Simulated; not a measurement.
**BFGaH₂P: density, localisation and related maps**

```xyz
6

B    -1.2359    0.4209   -1.3713
F    -2.1524   -0.5462   -1.4312
Ga    2.0578    0.1163   -1.8742
P     0.2477    0.3500   -0.2110
H    -1.4092    1.3906   -2.0777
H     0.1992   -1.0194    0.2026
```

Geometry: B3LYP-D3(BJ)/def2-SVP.

Method: isolated molecule in a Gaussian basis; Kohn-Sham density functional theory, functional PBE0.

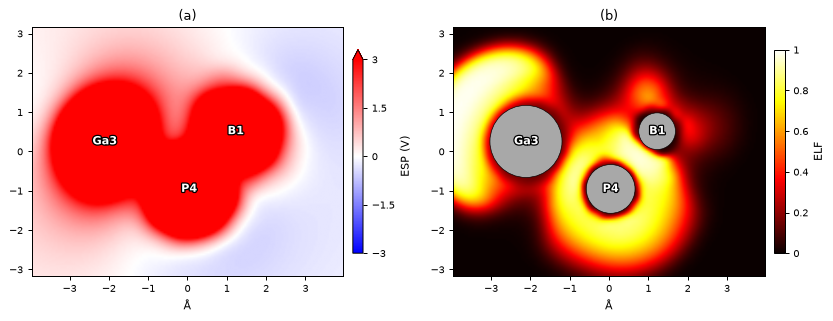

Figure 1. (a) electrostatic potential; (b) electron localisation function on the plane of atoms B1, P4 and Ga3. Grey discs cover the atomic cores in the ELF map.

Interpret the plot.

- Atoms in the plane: B, Ga and P.
- B–P (1.88 Å): the ELF peaks at about 0.95 between the atoms, as expected for a covalent bond.
- Ga–P (2.47 Å): the ELF peaks at about 0.90 in the valence shell of P, 1.0 Å from its nucleus, and is about 0.75 at the midpoint.
- The ELF also peaks beside P4, away from the bonds: lone-pair regions.
- In this plane, outside the dense part of the molecule, the potential is most negative (−0.6 V) near F2, which lies off the plane.

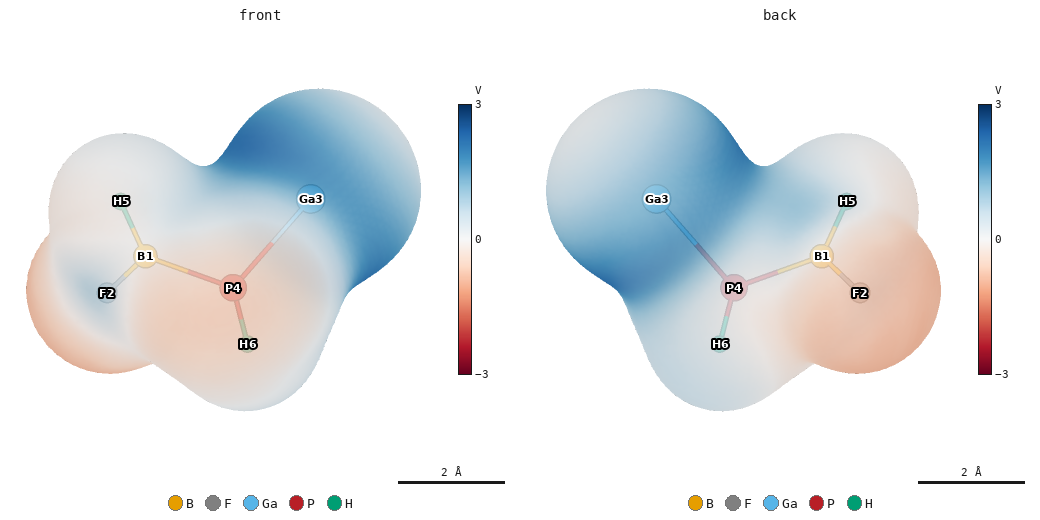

Figure 2. The molecular electrostatic potential painted on the density surface at 0.002 e/bohr³, seen from the front and from behind; the colour scale runs from red (negative) to blue (positive).

Describe the electrostatic potential map.

The most negative region (about −1.0 V, or −23 kcal/mol for a unit charge) lies over F2, the most positive (about +2.3 V, or +53 kcal/mol for a unit charge) over Ga3.

What dipole moment does the calculation give?

Its dipole moment is 2.71 D.

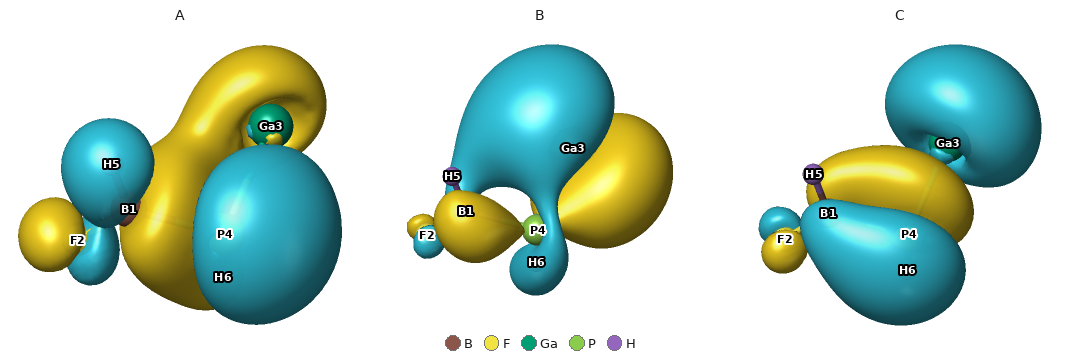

Figure 3. Three frontier orbitals at ±0.06 Å⁻³ᐟ² (yellow and cyan are the two phases), in no order.

Which picture is the HOMO−1, the HOMO and the LUMO?

A is the HOMO−1 (−7.56 eV). By Hirshfeld shares it lies mainly on P4 (about 60 %), B1 (about 15 %), Ga3 (about 15 %) and F2 (about 10 %). C is the HOMO (−6.31 eV). It lies mainly on Ga3 (about 45 %), P4 (about 40 %) and B1 (about 10 %). B is the LUMO (−2.32 eV). Its weight (Hirshfeld) is mainly on Ga3 (about 80 %), P4 (about 10 %) and B1 (about 5 %).

What is the HOMO–LUMO gap?

3.99 eV between the orbital energies.

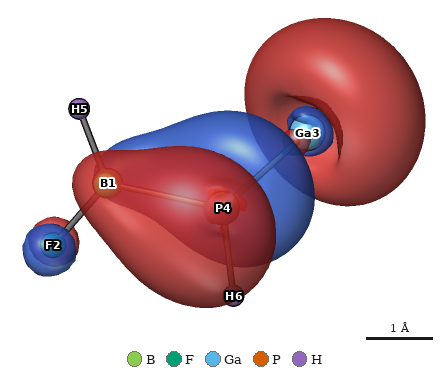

Figure 4. The HOMO at ±0.1 Å⁻³ᐟ² (blue and red are the two phases), seen at a tilt.

What is the character of this orbital?

Its weight (Hirshfeld) is mainly on Ga3 (about 45 %), P4 (about 40 %) and B1 (about 10 %). Its energy is −6.31 eV.

The run behind this (6 atoms in its input) needed 3.3 s of wall time on 2 threads of Intel Xeon 6975P-C (Granite Rapids). Command: `dft run input.yaml --threads 2 --pin off --max-ram 4350MiB --events-out events.jsonl --progress --plain --runs-dir runs`. The host was shared with other jobs. The program was a development build.
